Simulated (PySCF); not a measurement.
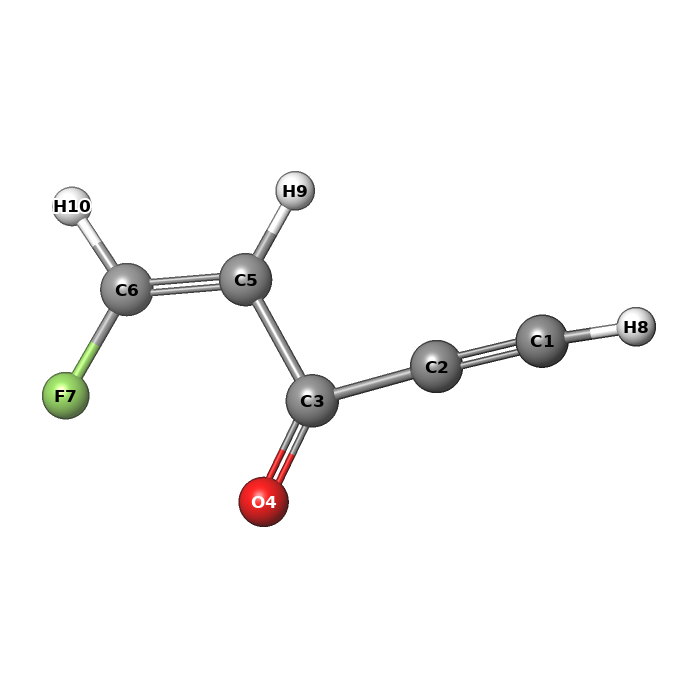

The species has charge +1 and is a spin doublet. Computed geometry: GFN2-xTB optimisation. No frequency run is at hand to confirm it as a minimum. Computed with UKS B3LYP, pcH-1 on C F H O, non-relativistic (PySCF 2.14.0). Fermi-contact and spin-dipolar terms alone, no spin-orbit part.

Question. Which nucleus has the largest dipolar (anisotropic) hyperfine coupling?

Answer. 19F at F7: principal values −241.2, −240.2, 481.4 MHz.

List the isotropic and dipolar parts for the nuclei with the largest dipolar parts, one of each equivalent set.

| atom | isotope | a_iso (MHz) | dipolar part (MHz) |
| --- | --- | --- | --- |
| F7 | 19F | 94.5 | −241.2, −240.2, 481.4 |
| C5 | 13C | 27.0 | −39.2, −36.4, 75.6 |
| C6 | 13C | 4.9 | −27.6, −22.9, 50.4 |
| C1 | 13C | 6.2 | −15.6, −13.3, 28.9 |
| C2 | 13C | −2.1 | −13.3, −9.1, 22.4 |
| H9 | 1H | −32.1 | −16.8, −4.7, 21.5 |
| H10 | 1H | −22.2 | −12.1, −5.0, 17.1 |
| H8 | 1H | −13.6 | −7.1, −2.1, 9.2 |

Timing: the PySCF run behind this (10 atoms in its input) took 36 s of wall time on one thread of Arm Neoverse V1, with a peak memory of 0.71 GiB. The host was shared, so the time is rough.
